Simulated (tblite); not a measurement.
**Run report: C$_{4}$H$_{5}$F$_{4}$Si (charge +1), geometry relaxation**

System: C$_{4}$H$_{5}$F$_{4}$Si, charge +1, SMILES C=C(F)[C+](C)[Si](F)(F)F.
Method: GFN2-xTB geometry optimisation, gas phase (tblite 0.8.0).

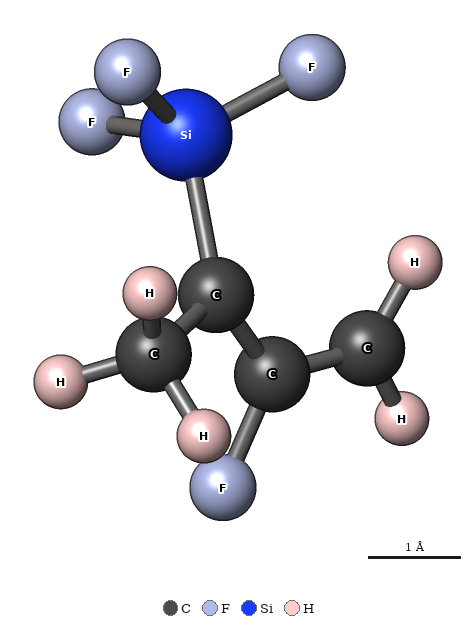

*The input geometry (ball-and-stick view, seen at a tilt).*

Bond lengths as drawn: C–C 1.32 to 1.50 Å, C–F 1.35 Å, C–H 1.08 to 1.10 Å, C–Si 1.81 Å and F–Si 1.60 to 1.61 Å.

Input:
```
{"job": {"xc": "GFN2-xTB", "basis": "xTB", "kind": "relax"}, "charge": 1, "multiplicity": 1}
C     -1.769700     1.296900    -0.300400
C     -1.256000     0.103400    -0.050800
F     -2.105500    -0.906600     0.245900
C      0.138400    -0.264300    -0.099400
C      0.465800    -1.693100    -0.421800
Si     1.437800     0.785700     0.595200
F      1.394000     2.225400    -0.114200
F      2.876300     0.115900     0.333400
F      1.226600     0.953100     2.175000
H     -1.192000     2.162800    -0.577600
H     -2.857600     1.430500    -0.249300
H      1.464500    -1.794200    -0.860800
H     -0.241400    -2.090900    -1.158300
H      0.418200    -2.325000     0.460900
```

The first line tells a small driver script what to run in tblite; the rest is the geometry in Å.

Run on 1 CPU thread, shared host.

Run as:
```bash
OMP_NUM_THREADS=1 python <driver script> task.json out
```

The program's output:
```
step      E/eV     max force
  0    -854.07848    3.854
  1    -854.37243    1.527
  2    -854.40961    0.428
  3    -854.42391    0.400
  4    -854.45198    0.366
  5    -854.45928    0.261
  6    -854.46544    0.217
  7    -854.47137    0.227
  8    -854.48056    0.313
  9    -854.49012    0.308
 10    -854.49923    0.342
 11    -854.50843    0.351
 12    -854.51886    0.361
 13    -854.52816    0.264
 14    -854.53599    0.242
 15    -854.54364    0.245
 16    -854.55265    0.349
 17    -854.56359    0.343
 18    -854.57330    0.224
 19    -854.57863    0.192
 20    -854.58243    0.154
 21    -854.58694    0.223
 22    -854.59162    0.303
 23    -854.59753    0.200
 24    -854.60329    0.203
 25    -854.60880    0.190
 26    -854.61294    0.187
 27    -854.61774    0.189
 28    -854.62139    0.164
 29    -854.62382    0.135
 30    -854.62566    0.125
 31    -854.62805    0.155
 32    -854.63071    0.150
 33    -854.63262    0.154
 34    -854.63362    0.109
 35    -854.63424    0.076
 36    -854.63485    0.055
 37    -854.63536    0.068
 38    -854.63594    0.066
 39    -854.63635    0.059
 40    -854.63672    0.059
 41    -854.63711    0.048
 42    -854.63749    0.051
 43    -854.63777    0.043
 44    -854.63798    0.037
 45    -854.63821    0.038
 46    -854.63845    0.039
 47    -854.63867    0.034
 48    -854.63884    0.035
 49    -854.63900    0.035
 50    -854.63919    0.046
 51    -854.63941    0.044
 52    -854.63959    0.031
 53    -854.63971    0.032
 54    -854.63983    0.036
 55    -854.63997    0.047
 56    -854.64013    0.038
 57    -854.64024    0.026
 58    -854.64031    0.022
 59    -854.64037    0.027
 60    -854.64048    0.039
 61    -854.64067    0.052
 62    -854.64097    0.064
 63    -854.64131    0.063
 64    -854.64162    0.050
 65    -854.64191    0.052
 66    -854.64224    0.045
 67    -854.64258    0.047
 68    -854.64290    0.050
 69    -854.64322    0.053
 70    -854.64370    0.087
 71    -854.64449    0.086
 72    -854.64580    0.130
 73    -854.64641    0.148
 74    -854.64794    0.063
 75    -854.64849    0.067
 76    -854.64935    0.091
 77    -854.64988    0.049
 78    -854.65068    0.054
 79    -854.65105    0.053
 80    -854.65122    0.050
 81    -854.65142    0.039
 82    -854.65175    0.039
 83    -854.65206    0.048
 84    -854.65230    0.037
 85    -854.65250    0.027
 86    -854.65266    0.029
 87    -854.65282    0.035
 88    -854.65298    0.033
 89    -854.65313    0.036
 90    -854.65326    0.041
 91    -854.65339    0.039
 92    -854.65350    0.036
 93    -854.65357    0.021
 94    -854.65362    0.018
 95    -854.65366    0.017
 96    -854.65371    0.023
 97    -854.65375    0.022
 98    -854.65379    0.014
 99    -854.65381    0.010
100    -854.65384    0.011
101    -854.65385    0.010
102    -854.65387    0.007
103    -854.65387    0.006
104    -854.65388    0.008
105    -854.65389    0.007
106    -854.65389    0.007
107    -854.65390    0.005
108    -854.65390    0.006
109    -854.65391    0.007
110    -854.65391    0.007
111    -854.65391    0.005
112    -854.65392    0.005
113    -854.65392    0.004
114    -854.65392    0.005
115    -854.65392    0.005
116    -854.65393    0.004
117    -854.65393    0.003
118    -854.65393    0.002
```

Trajectory as extended XYZ (Å, eV, eV/Å), 8 of the 12 frames kept, from step=0 to step=118:
```
14
Properties=species:S:1:pos:R:3:forces:R:3 step=0 energy=-854.07848
C    -1.7697    1.2969   -0.3004   -1.0940   1.6440  -0.0780
C    -1.2560    0.1034   -0.0508    0.8780  -2.0020   0.5460
F    -2.1055   -0.9066    0.2459    0.5430   0.3380  -0.4120
C     0.1384   -0.2643   -0.0994   -1.9780  -3.1990  -0.8260
C     0.4658   -1.6931   -0.4218   -0.2800   1.8290  -0.7750
Si    1.4378    0.7857    0.5952    2.9570   2.2620   0.9960
F     1.3940    2.2254   -0.1142   -0.0270  -0.9970   0.5600
F     2.8763    0.1159    0.3334   -1.3320   0.5030   0.2300
F     1.2266    0.9531    2.1750    0.0620  -0.1710  -1.2270
H    -1.1920    2.1628   -0.5776    0.1310   0.0160   0.0500
H    -2.8576    1.4305   -0.2493    0.3760  -0.0680  -0.1460
H     1.4645   -1.7942   -0.8608    0.1140   0.1190   0.4420
H    -0.2414   -2.0909   -1.1583   -0.3030  -0.1120   0.3540
H     0.4182   -2.3250    0.4609   -0.0490  -0.1620   0.2840
14
Properties=species:S:1:pos:R:3:forces:R:3 step=21 energy=-854.58694
C    -1.7320    1.2917   -0.1646   -0.0880  -0.0710   0.0590
C    -1.2682    0.0170   -0.1189    0.0430   0.0660  -0.0680
F    -2.1321   -0.9878   -0.2456    0.0320   0.0720  -0.1040
C     0.1040   -0.3457   -0.0739   -0.1830  -0.1090   0.0650
C     0.4383   -1.7110   -0.3855    0.0050   0.1160   0.0240
Si    1.4568    0.8800    0.5114    0.0600  -0.0120  -0.0440
F     1.3972    2.2859   -0.1762   -0.1030   0.0120  -0.0590
F     2.8217    0.1929    0.1798    0.0770  -0.0720   0.0430
F     1.2166    1.0751    2.0485    0.0170  -0.0160   0.0200
H    -1.0827    2.1320   -0.0145    0.0910   0.1740  -0.0280
H    -2.7736    1.4977   -0.3779   -0.0080  -0.0760   0.0740
H     1.4518   -1.8568   -0.7525    0.1340   0.0860  -0.0550
H    -0.3170   -2.1907   -1.0111   -0.0310  -0.1210  -0.0240
H     0.4185   -2.2807    0.5589   -0.0470  -0.0490   0.0970
14
Properties=species:S:1:pos:R:3:forces:R:3 step=32 energy=-854.63071
C    -1.7243    1.3157   -0.0990   -0.0430   0.0460   0.0290
C    -1.2535    0.0463   -0.2202   -0.1360   0.0630   0.0050
F    -2.1344   -0.8983   -0.5467    0.0990  -0.0640  -0.0390
C     0.0892   -0.3718   -0.0660   -0.0730   0.0300  -0.0870
C     0.4398   -1.7383   -0.3338    0.0110  -0.0410  -0.0150
Si    1.4503    0.8577    0.4774    0.0330   0.0300   0.0310
F     1.2943    2.2222   -0.2785    0.0120   0.0250  -0.0350
F     2.8258    0.1821    0.1627    0.0210  -0.0260   0.0090
F     1.2617    1.1117    2.0122    0.0100   0.0120   0.0540
H    -1.1134    2.1546    0.1888    0.0440  -0.0070  -0.0130
H    -2.7695    1.5126   -0.3055   -0.0030  -0.0210   0.0280
H     1.4656   -1.8440   -0.6904    0.0780  -0.0310  -0.0130
H    -0.2831   -2.2737   -0.9533   -0.0640  -0.0030   0.0040
H     0.4508   -2.2774    0.6302    0.0100  -0.0120   0.0420
14
Properties=species:S:1:pos:R:3:forces:R:3 step=53 energy=-854.63971
C    -1.7427    1.3101   -0.0710   -0.0020  -0.0100   0.0150
C    -1.2533    0.0600   -0.2809    0.0140  -0.0020   0.0020
F    -2.1063   -0.8811   -0.6794    0.0060  -0.0100   0.0030
C     0.0883   -0.3585   -0.1009    0.0070  -0.0100  -0.0050
C     0.4331   -1.7365   -0.3242    0.0050  -0.0090   0.0040
Si    1.4565    0.8606    0.4668   -0.0060   0.0010  -0.0030
F     1.3311    2.2144   -0.3140    0.0050  -0.0030  -0.0120
F     2.8233    0.1486    0.1909   -0.0060  -0.0020   0.0100
F     1.2605    1.1433    1.9968   -0.0120  -0.0070  -0.0020
H    -1.1264    2.1325    0.2534   -0.0140   0.0010  -0.0030
H    -2.7981    1.4945   -0.2288    0.0080   0.0310  -0.0040
H     1.4558   -1.8663   -0.6921    0.0040   0.0240  -0.0190
H    -0.3040   -2.2955   -0.9046   -0.0130   0.0010   0.0000
H     0.4815   -2.2266    0.6658    0.0040  -0.0050   0.0150
14
Properties=species:S:1:pos:R:3:forces:R:3 step=64 energy=-854.64162
C    -1.7459    1.3112   -0.0622   -0.0050  -0.0290   0.0240
C    -1.2569    0.0623   -0.2830    0.0100  -0.0070  -0.0170
F    -2.1044   -0.8797   -0.6894   -0.0470   0.0160   0.0020
C     0.0840   -0.3576   -0.1074    0.0130   0.0060  -0.0160
C     0.4332   -1.7338   -0.3283    0.0060   0.0010  -0.0010
Si    1.4517    0.8541    0.4623    0.0230   0.0300   0.0220
F     1.3784    2.1933   -0.3483   -0.0170   0.0100  -0.0020
F     2.8196    0.1261    0.2395   -0.0020  -0.0140   0.0120
F     1.1996    1.1503    1.9818    0.0100   0.0310   0.0200
H    -1.1299    2.1296    0.2732    0.0060  -0.0050  -0.0110
H    -2.8011    1.5022   -0.2133    0.0070   0.0090  -0.0140
H     1.4422   -1.8465   -0.7399   -0.0010  -0.0080  -0.0210
H    -0.3177   -2.3080   -0.8733   -0.0070  -0.0190   0.0080
H     0.5465   -2.2040    0.6662    0.0040  -0.0210  -0.0070
14
Properties=species:S:1:pos:R:3:forces:R:3 step=85 energy=-854.65250
C    -1.7301    1.3118   -0.0428   -0.0050   0.0000   0.0080
C    -1.2675    0.0534   -0.2679   -0.0090   0.0080   0.0140
F    -2.1339   -0.8716   -0.6708    0.0130   0.0120  -0.0050
C     0.0720   -0.3743   -0.0994   -0.0070   0.0050   0.0030
C     0.4340   -1.7384   -0.3623   -0.0040   0.0010   0.0030
Si    1.4196    0.8412    0.5148   -0.0150  -0.0170  -0.0020
F     1.4885    2.0781   -0.4455    0.0190   0.0080  -0.0130
F     2.7562    0.0243    0.5292    0.0070   0.0190   0.0100
F     1.0169    1.3465    1.9437    0.0230   0.0010   0.0080
H    -1.0904    2.1162    0.2822   -0.0050   0.0010   0.0020
H    -2.7794    1.5335   -0.1888   -0.0110  -0.0130  -0.0180
H     1.3081   -1.7796   -1.0312   -0.0160   0.0010  -0.0220
H    -0.3798   -2.3647   -0.7266    0.0160  -0.0090  -0.0070
H     0.8851   -2.1769    0.5431   -0.0060  -0.0190   0.0180
14
Properties=species:S:1:pos:R:3:forces:R:3 step=96 energy=-854.65371
C    -1.7347    1.3097   -0.0367   -0.0010   0.0210   0.0100
C    -1.2651    0.0553   -0.2678   -0.0080   0.0050   0.0000
F    -2.1246   -0.8629   -0.6987   -0.0070  -0.0150   0.0000
C     0.0712   -0.3766   -0.0864    0.0060   0.0040  -0.0060
C     0.4295   -1.7407   -0.3572    0.0130  -0.0080  -0.0040
Si    1.4210    0.8411    0.5207    0.0030   0.0050   0.0040
F     1.5062    2.0575   -0.4653   -0.0020  -0.0120   0.0030
F     2.7582    0.0267    0.5588    0.0050  -0.0070   0.0000
F     1.0233    1.3767    1.9399    0.0020  -0.0020  -0.0020
H    -1.1047    2.1128    0.3106   -0.0100  -0.0050  -0.0010
H    -2.7828    1.5260   -0.2015    0.0030   0.0000  -0.0060
H     1.2774   -1.7720   -1.0611   -0.0040   0.0000   0.0020
H    -0.3898   -2.3692   -0.7053    0.0060   0.0050   0.0030
H     0.9142   -2.1847    0.5279   -0.0040   0.0090  -0.0030
14
Properties=species:S:1:pos:R:3:forces:R:3 step=118 energy=-854.65393
C    -1.7393    1.3096   -0.0364    0.0000   0.0000  -0.0010
C    -1.2682    0.0547   -0.2627    0.0010   0.0000   0.0010
F    -2.1265   -0.8669   -0.6901   -0.0010   0.0010   0.0000
C     0.0696   -0.3747   -0.0844    0.0010   0.0010  -0.0010
C     0.4316   -1.7368   -0.3610   -0.0010   0.0010   0.0000
Si    1.4222    0.8380    0.5265   -0.0010  -0.0010  -0.0010
F     1.5251    2.0421   -0.4725    0.0000   0.0000  -0.0010
F     2.7519    0.0120    0.5830    0.0010   0.0000   0.0010
F     1.0179    1.3903    1.9371    0.0000   0.0000   0.0010
H    -1.1112    2.1142    0.3099   -0.0010   0.0000   0.0010
H    -2.7866    1.5247   -0.2072   -0.0010   0.0000   0.0000
H     1.2642   -1.7617   -1.0830    0.0010   0.0000   0.0000
H    -0.3893   -2.3703   -0.6954    0.0000   0.0000  -0.0010
H     0.9378   -2.1758    0.5139    0.0000  -0.0010   0.0010
```

Summary:

| quantity | value |
| --- | --- |
| outcome | converged |
| total energy | −854.6539 eV |
| wall time | 0.8 s |
| peak memory | 0.18 GiB |

Hardware used: one thread of Intel Xeon Platinum 8581C. The machine was shared with other jobs.
